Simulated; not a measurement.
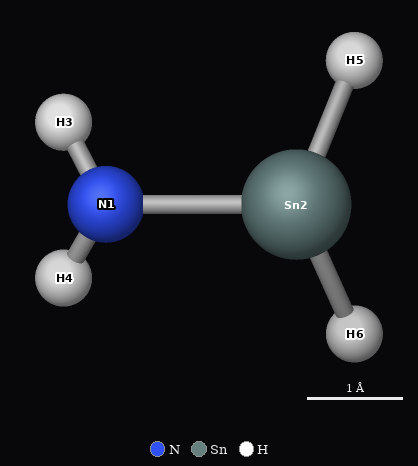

*The input geometry (ball-and-stick view, seen on its broad side; atoms are numbered from 1 in the order of the input). Sticks mark near contacts.*

Run report: SnNH₄, geometry relaxation

SnNH₄, multiplicity 2, computed with B3LYP/def2-SVP, UKS, core potentials def2-SVP.

Figures and captions count atoms from 1; the log counts them from 0 in places.

## The input
```yaml
crystal:
  periodic: [false, false, false]
  atoms:
    - {symbol: N, position_ang: [-0.972800, -0.020100, -0.835200]}
    - {symbol: Sn, position_ang: [0.562300, 0.041400, 0.449100]}
    - {symbol: H, position_ang: [-1.803500, 0.485500, -0.566500]}
    - {symbol: H, position_ang: [-0.756400, 0.165200, -1.803000]}
    - {symbol: H, position_ang: [0.172800, 0.976800, 1.814600]}
    - {symbol: H, position_ang: [2.012400, 0.416800, -0.355700]}
basis:
  gaussian:
    orbitals: def2-SVP
magnetization:
  spin_polarized: true
  initial_magnetization: 1
hamiltonian:
  xc: {name: B3LYP}
relax: {}
```

Machine: 1 thread of Arm Neoverse V1, 112 GiB of memory available, shared host.

Launch command:
```bash
dft run in.yaml --threads 1 --pin off --max-ram 3480MiB --events-out events.jsonl --progress --plain --runs-dir runs
```

## Output
```
The last accepted step is kept in runs//last_step.txt (removed where the run ends without a failure and the disk answers)
Functional definition: B3LYP
  name "B3LYP"
  parameter a0 = 0.2
  parameter ax = 0.72
  parameter ac = 0.81
  exchange = (1 - a0 - ax)*slater_x + ax*b88_x + a0*exact_x
  correlation = (1 - ac)*vwn_rpa_c + ac*lyp_c
753 factors; integrals over basis functions are off by at most 3.7e-4 eV
mean field evaluation 1: about -7378.9021 eV, gradient 4.1e1 eV
mean field evaluation 2: about -7341.1460 eV, gradient 8.4e1 eV
mean field evaluation 4: about -7385.8228 eV, gradient 1.6e0 eV
mean field evaluation 8: about -7385.8635 eV, gradient 1.3e-1 eV
mean field evaluation 16: about -7385.8636 eV, gradient 4.4e-5 eV
mean field -7385.86362302 eV, -271.4254818279 hartree, gradient 4.4e-5 eV, S^2 0.751555; 0 other end points of the search recorded, 0 dependent functions left out
the calculation of the forces begins
reference -7385.86384905 eV, -271.4254901342 hartree; 17, 16 occupied and 43, 44 virtual orbitals, 753 factors
relax step   1: F+E_penalty+E_count = -7385.86362302 eV  Δ(F+E_penalty+E_count) = +0.000e0 eV  max|allowed force component| = 1.156e0 eV/Å  Δτ_max = 0.0000 Å  (28 SCF iters, accepted)
these checks for a lower state are left out or cut short: starts, cluster_reference, orbital_swaps, neighbouring_geometries, increment
753 factors; integrals over basis functions are off by at most 3.9e-4 eV
mean field -7385.99658603 eV, -271.4303681282 hartree, gradient 3.0e-5 eV, S^2 0.753428; 0 other end points of the search recorded, 0 dependent functions left out
the calculation of the forces begins
reference -7385.99681008 eV, -271.4303763622 hartree; 17, 16 occupied and 43, 44 virtual orbitals, 753 factors
relax step   2: F+E_penalty+E_count = -7385.99658603 eV  Δ(F+E_penalty+E_count) = -1.330e-1 eV  max|allowed force component| = 3.599e-1 eV/Å  Δτ_max = 0.1936 Å  (31 SCF iters, accepted)
these checks for a lower state are left out or cut short: starts, cluster_reference, orbital_swaps, neighbouring_geometries, increment
753 factors; integrals over basis functions are off by at most 4.3e-4 eV
mean field -7386.02422476 eV, -271.4313838331 hartree, gradient 5.8e-6 eV, S^2 0.753406; 0 other end points of the search recorded, 0 dependent functions left out
the calculation of the forces begins
reference -7386.02444921 eV, -271.4313920812 hartree; 17, 16 occupied and 43, 44 virtual orbitals, 753 factors
relax step   3: F+E_penalty+E_count = -7386.02422476 eV  Δ(F+E_penalty+E_count) = -2.764e-2 eV  max|allowed force component| = 3.852e-1 eV/Å  Δτ_max = 0.0634 Å  (30 SCF iters, accepted)
these checks for a lower state are left out or cut short: starts, cluster_reference, orbital_swaps, neighbouring_geometries, increment
753 factors; integrals over basis functions are off by at most 4.2e-4 eV
mean field evaluation 32: about -7385.6078 eV, gradient 8.8e0 eV
mean field -7386.09946649 eV, -271.4341489156 hartree, gradient 2.7e-5 eV, S^2 0.754391; 0 other end points of the search recorded, 0 dependent functions left out
the calculation of the forces begins
reference -7386.09968788 eV, -271.4341570514 hartree; 17, 16 occupied and 43, 44 virtual orbitals, 753 factors
relax step   4: F+E_penalty+E_count = -7386.09946649 eV  Δ(F+E_penalty+E_count) = -7.524e-2 eV  max|allowed force component| = 3.290e-1 eV/Å  Δτ_max = 0.1999 Å  (30 SCF iters, accepted)
these checks for a lower state are left out or cut short: starts, cluster_reference, orbital_swaps, neighbouring_geometries, increment
753 factors; integrals over basis functions are off by at most 5.3e-4 eV
mean field -7386.06729769 eV, -271.4329667338 hartree, gradient 8.0e-6 eV, S^2 0.754965; 0 other end points of the search recorded, 0 dependent functions left out
the calculation of the forces begins
reference -7386.06752221 eV, -271.4329749849 hartree; 17, 16 occupied and 43, 44 virtual orbitals, 753 factors
relax step   5: F+E_penalty+E_count = -7386.06729769 eV  Δ(F+E_penalty+E_count) = +3.217e-2 eV  max|allowed force component| = 1.875e0 eV/Å  Δτ_max = 0.1941 Å  (31 SCF iters, rejected (line search))
these checks for a lower state are left out or cut short: starts, cluster_reference, orbital_swaps, neighbouring_geometries, increment
753 factors; integrals over basis functions are off by at most 4.3e-4 eV
mean field -7386.13839705 eV, -271.4355795873 hartree, gradient 1.8e-5 eV, S^2 0.754598; 0 other end points of the search recorded, 0 dependent functions left out
the calculation of the forces begins
reference -7386.13861932 eV, -271.4355877554 hartree; 17, 16 occupied and 43, 44 virtual orbitals, 753 factors
relax step   6: F+E_penalty+E_count = -7386.13839705 eV  Δ(F+E_penalty+E_count) = -3.893e-2 eV  max|allowed force component| = 2.266e-1 eV/Å  Δτ_max = 0.0969 Å  (30 SCF iters, accepted)
these checks for a lower state are left out or cut short: starts, cluster_reference, orbital_swaps, neighbouring_geometries, increment
753 factors; integrals over basis functions are off by at most 4.5e-4 eV
mean field -7386.15280729 eV, -271.4361091536 hartree, gradient 6.1e-6 eV, S^2 0.754664; 0 other end points of the search recorded, 0 dependent functions left out
the calculation of the forces begins
reference -7386.15303154 eV, -271.4361173948 hartree; 17, 16 occupied and 43, 44 virtual orbitals, 753 factors
relax step   7: F+E_penalty+E_count = -7386.15280729 eV  Δ(F+E_penalty+E_count) = -1.441e-2 eV  max|allowed force component| = 6.173e-1 eV/Å  Δτ_max = 0.0974 Å  (31 SCF iters, accepted)
these checks for a lower state are left out or cut short: starts, cluster_reference, orbital_swaps, neighbouring_geometries, increment
753 factors; integrals over basis functions are off by at most 4.2e-4 eV
mean field evaluation 64: about -7386.1591 eV, gradient 1.1e-4 eV
mean field -7386.15906183 eV, -271.4363390039 hartree, gradient 2.6e-5 eV, S^2 0.754252; 0 other end points of the search recorded, 0 dependent functions left out
the calculation of the forces begins
reference -7386.15928602 eV, -271.4363472426 hartree; 17, 16 occupied and 43, 44 virtual orbitals, 753 factors
relax step   8: F+E_penalty+E_count = -7386.15906183 eV  Δ(F+E_penalty+E_count) = -6.255e-3 eV  max|allowed force component| = 1.462e-1 eV/Å  Δτ_max = 0.0474 Å  (31 SCF iters, accepted)
these checks for a lower state are left out or cut short: starts, cluster_reference, orbital_swaps, neighbouring_geometries, increment
753 factors; integrals over basis functions are off by at most 4.2e-4 eV
mean field -7386.16420224 eV, -271.4365279102 hartree, gradient 2.7e-5 eV, S^2 0.754478; 0 other end points of the search recorded, 0 dependent functions left out
the calculation of the forces begins
reference -7386.16442613 eV, -271.4365361381 hartree; 17, 16 occupied and 43, 44 virtual orbitals, 753 factors
relax step   9: F+E_penalty+E_count = -7386.16420224 eV  Δ(F+E_penalty+E_count) = -5.140e-3 eV  max|allowed force component| = 3.162e-2 eV/Å  Δτ_max = 0.0225 Å  (30 SCF iters, accepted)
these checks for a lower state are left out or cut short: starts, cluster_reference, orbital_swaps, neighbouring_geometries, increment
753 factors; integrals over basis functions are off by at most 4.2e-4 eV
mean field -7386.16427725 eV, -271.4365306671 hartree, gradient 2.1e-5 eV, S^2 0.754476; 0 other end points of the search recorded, 0 dependent functions left out
the calculation of the forces begins
reference -7386.16450114 eV, -271.4365388947 hartree; 17, 16 occupied and 43, 44 virtual orbitals, 753 factors
relax step  10: F+E_penalty+E_count = -7386.16427725 eV  Δ(F+E_penalty+E_count) = -7.502e-5 eV  max|allowed force component| = 1.892e-2 eV/Å  Δτ_max = 0.0035 Å  (25 SCF iters, accepted)
these checks for a lower state are left out or cut short: starts, cluster_reference, orbital_swaps, neighbouring_geometries, increment
753 factors; integrals over basis functions are off by at most 4.2e-4 eV
mean field -7386.16434188 eV, -271.4365330419 hartree, gradient 2.1e-5 eV, S^2 0.754502; 0 other end points of the search recorded, 0 dependent functions left out
the calculation of the forces begins
reference -7386.16456571 eV, -271.4365412678 hartree; 17, 16 occupied and 43, 44 virtual orbitals, 753 factors
relax step  11: F+E_penalty+E_count = -7386.16434188 eV  Δ(F+E_penalty+E_count) = -6.462e-5 eV  max|allowed force component| = 3.446e-3 eV/Å  Δτ_max = 0.0038 Å  (25 SCF iters, accepted)
753 factors; integrals over basis functions are off by at most 4.2e-4 eV
mean field evaluation 96: about -7386.1643 eV, gradient 3.3e-2 eV
```

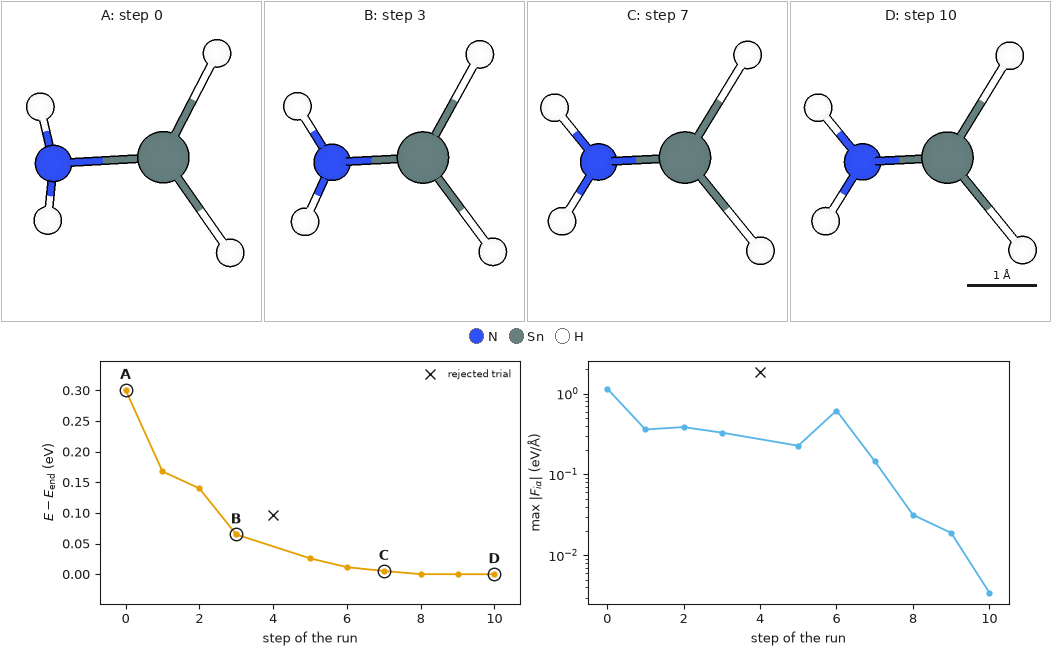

*Frames of the relaxation (ball-and-stick view, seen at a tilt) above the curves, on which the letters mark them (the first geometry is step 0 here and step 1 in the log).*

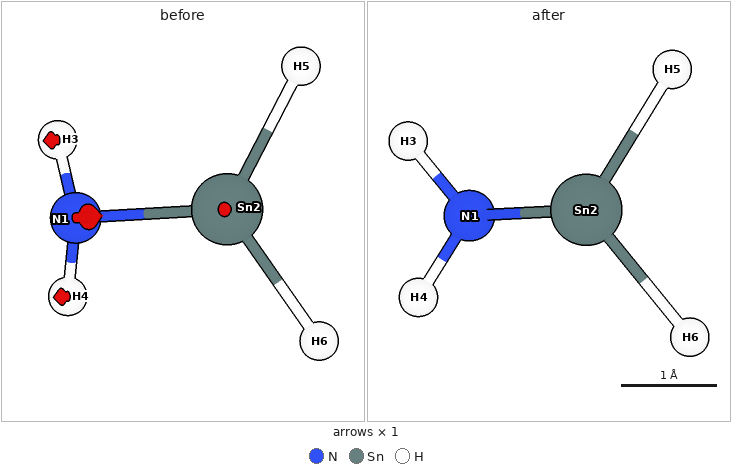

*Before (left) and after (right) the relaxation, at one scale (ball-and-stick view, seen at a tilt). The red arrows give the displacements, at true length.*

N1 moves most after the best rigid fit: 0.45 Å. By element the largest moves are N 0.45 Å, H 0.19 Å, Sn 0.14 Å. Distances before and after: N1–Sn2 2.002 → 2.079 Å, Sn2–H5 1.700 → 1.749 Å, N1–H3 1.009 → 1.021 Å. Among the angles that change: H5–Sn2–H6 117.0° → 107.6°, N1–Sn2–H5 110.9° → 102.6°, H3–N1–H4 109.9° → 107.7°. Over 10 geometry steps the energy falls by 0.301 eV. Largest force component: 1.2 eV/Å at the start, 0.0034 eV/Å at the end. The line search rejected the trial step at point 4 (counted from 0) and went back. (Atoms are counted from 1 in the order of the input.)

```
mean field -7386.16434188 eV, -271.4365330419 hartree, gradient 2.1e-5 eV, S^2 0.754502; 1 other end points of the search recorded, 0 dependent functions left out
the calculation of the forces begins
reference -7386.16456571 eV, -271.4365412678 hartree; 17, 16 occupied and 43, 44 virtual orbitals, 753 factors
Total energy: -7386.16456571 eV, -271.4365412678 hartree
Atom 0 at    -0.908094     0.426182    -0.895799 Å, force     0.000026    -0.000578     0.000085 eV/Å
Atom 1 at     0.558908    -0.096204     0.482020 Å, force    -0.003171     0.001386    -0.002909 eV/Å
Atom 2 at    -1.872224     0.308872    -0.580583 Å, force     0.003446    -0.000403     0.000098 eV/Å
Atom 3 at    -0.826070    -0.010070    -1.815377 Å, force     0.000640     0.000465     0.003333 eV/Å
Atom 4 at     0.235470     0.991383     1.813582 Å, force    -0.001397    -0.000158     0.000847 eV/Å
Atom 5 at     2.026810     0.445437    -0.300542 Å, force     0.000456    -0.000711    -0.001454 eV/Å
Dipole moment:    -0.203688    -0.252044    -0.107492 e Å
```

## Trajectory as extended XYZ (Å, eV, eV/Å), 11 frames, from step=1 to step=11
```
6
Properties=species:S:1:pos:R:3:forces:R:3 step=1 energy=-7385.86362
N    -0.9728   -0.0201   -0.8352   -0.3849   0.0687  -0.3417
Sn    0.5623    0.0414    0.4491    0.5675  -1.1565   0.7792
H    -1.8035    0.4855   -0.5665   -0.4077   0.1503   0.0469
H    -0.7564    0.1652   -1.8030    0.0021   0.0254  -0.4382
H     0.1728    0.9768    1.8146   -0.1195   0.5264   0.2499
H     2.0124    0.4168   -0.3557    0.3425   0.3857  -0.2960
6
Properties=species:S:1:pos:R:3:forces:R:3 step=2 energy=-7385.99659
N    -0.9706    0.0008   -0.8388    0.2292   0.1838   0.1471
Sn    0.5835   -0.1398    0.5139   -0.0047   0.3599  -0.0969
H    -1.8132    0.5002   -0.5688   -0.0941  -0.0724   0.0539
H    -0.7568    0.1770   -1.8162    0.0151  -0.1055  -0.0752
H     0.1793    1.0397    1.7764    0.0152  -0.2096  -0.1181
H     1.9925    0.4877   -0.3632   -0.1608  -0.1562   0.0893
6
Properties=species:S:1:pos:R:3:forces:R:3 step=3 energy=-7386.02423
N    -0.9456    0.0587   -0.8326   -0.0697   0.3852  -0.1572
Sn    0.5997   -0.0967    0.5166   -0.1241  -0.0787  -0.0847
H    -1.8453    0.4736   -0.5808    0.2092  -0.1990   0.0125
H    -0.7809    0.1481   -1.8375    0.0043  -0.1360   0.2535
H     0.1769    1.0200    1.8004    0.0113   0.0078  -0.0369
H     2.0100    0.4618   -0.3627   -0.0310   0.0206   0.0129
6
Properties=species:S:1:pos:R:3:forces:R:3 step=4 energy=-7386.09947
N    -0.8844    0.2490   -0.8300   -0.1198   0.3290  -0.1784
Sn    0.5939   -0.1217    0.5183    0.1373  -0.1555   0.1564
H    -1.8514    0.4013   -0.5673   -0.1311  -0.1084   0.0181
H    -0.7866    0.0773   -1.8239   -0.0343  -0.1392  -0.1027
H     0.1614    1.0074    1.7773    0.0469   0.0453   0.0855
H     1.9819    0.4523   -0.3711    0.1010   0.0288   0.0211
6
Properties=species:S:1:pos:R:3:forces:R:3 step=5 energy=-7386.06730 accepted=F
N    -0.8526    0.4392   -0.8521   -1.8746  -0.8999  -1.3539
Sn    0.5859   -0.1311    0.5139    0.0558   0.0790   0.0267
H    -1.8698    0.3214   -0.5661    1.4898   0.2281  -0.2498
H    -0.8086   -0.0016   -1.8186    0.1101   0.6470   1.3773
H     0.1699    0.9963    1.7872    0.1216  -0.0309   0.0856
H     1.9902    0.4413   -0.3611    0.0974  -0.0234   0.1140
6
Properties=species:S:1:pos:R:3:forces:R:3 step=6 energy=-7386.13840
N    -0.8777    0.3439   -0.8489   -0.2026   0.2172  -0.2266
Sn    0.5812   -0.1234    0.5079    0.1460  -0.0506   0.1370
H    -1.8548    0.3592   -0.5647   -0.0320  -0.0848  -0.0229
H    -0.7954    0.0359   -1.8153   -0.0487  -0.0798  -0.0040
H     0.1728    1.0016    1.7837    0.0667  -0.0004   0.0606
H     1.9887    0.4484   -0.3594    0.0706  -0.0016   0.0560
6
Properties=species:S:1:pos:R:3:forces:R:3 step=7 energy=-7386.15281
N    -0.8877    0.4353   -0.8810   -0.6173  -0.3551  -0.4348
Sn    0.5685   -0.1091    0.4933    0.0125   0.0594  -0.0044
H    -1.8676    0.3119   -0.5737    0.4999   0.0918  -0.1007
H    -0.8181   -0.0089   -1.8126    0.0245   0.2388   0.4629
H     0.2062    0.9934    1.8050    0.0567  -0.0224   0.0190
H     2.0135    0.4431   -0.3278    0.0237  -0.0125   0.0579
6
Properties=species:S:1:pos:R:3:forces:R:3 step=8 energy=-7386.15906
N    -0.9144    0.4110   -0.8973   -0.1004   0.1153  -0.1105
Sn    0.5556   -0.0747    0.4739    0.1402  -0.1121   0.1462
H    -1.8821    0.3095   -0.5882    0.0362  -0.0112   0.0260
H    -0.8350   -0.0094   -1.8242    0.0300  -0.0106   0.0324
H     0.2430    0.9897    1.8348   -0.0056  -0.0050  -0.1032
H     2.0477    0.4394   -0.2956   -0.1003   0.0237   0.0091
6
Properties=species:S:1:pos:R:3:forces:R:3 step=9 energy=-7386.16420
N    -0.9077    0.4257   -0.8955   -0.0130  -0.0032  -0.0099
Sn    0.5595   -0.0936    0.4818    0.0064  -0.0055   0.0067
H    -1.8719    0.3097   -0.5781    0.0288  -0.0041  -0.0255
H    -0.8236   -0.0102   -1.8156   -0.0195   0.0107   0.0316
H     0.2305    0.9909    1.8161    0.0097  -0.0023  -0.0146
H     2.0281    0.4432   -0.3054   -0.0125   0.0044   0.0117
6
Properties=species:S:1:pos:R:3:forces:R:3 step=10 energy=-7386.16428
N    -0.9065    0.4273   -0.8948   -0.0141   0.0007  -0.0121
Sn    0.5596   -0.0948    0.4822    0.0036  -0.0082   0.0049
H    -1.8705    0.3084   -0.5810   -0.0122   0.0053   0.0189
H    -0.8263   -0.0101   -1.8136    0.0170  -0.0035  -0.0153
H     0.2318    0.9909    1.8144    0.0060   0.0019  -0.0019
H     2.0267    0.4439   -0.3040   -0.0002   0.0037   0.0054
6
Properties=species:S:1:pos:R:3:forces:R:3 step=11 energy=-7386.16434
N    -0.9081    0.4262   -0.8958    0.0000  -0.0006   0.0001
Sn    0.5589   -0.0962    0.4820   -0.0032   0.0014  -0.0029
H    -1.8722    0.3089   -0.5806    0.0034  -0.0004   0.0001
H    -0.8261   -0.0101   -1.8154    0.0006   0.0005   0.0033
H     0.2355    0.9914    1.8136   -0.0014  -0.0002   0.0008
H     2.0268    0.4454   -0.3005    0.0005  -0.0007  -0.0015
```

## Results in brief

```tsv
quantity	value
outcome	converged
total energy	−271.436541 hartree
basis functions	60
largest force	0.005 eV/Å
⟨S²⟩	0.755
SCF solution under orbital rotations	stable
dipole moment	1.64 D
wall time	41 s
peak memory	0.15 GiB
```
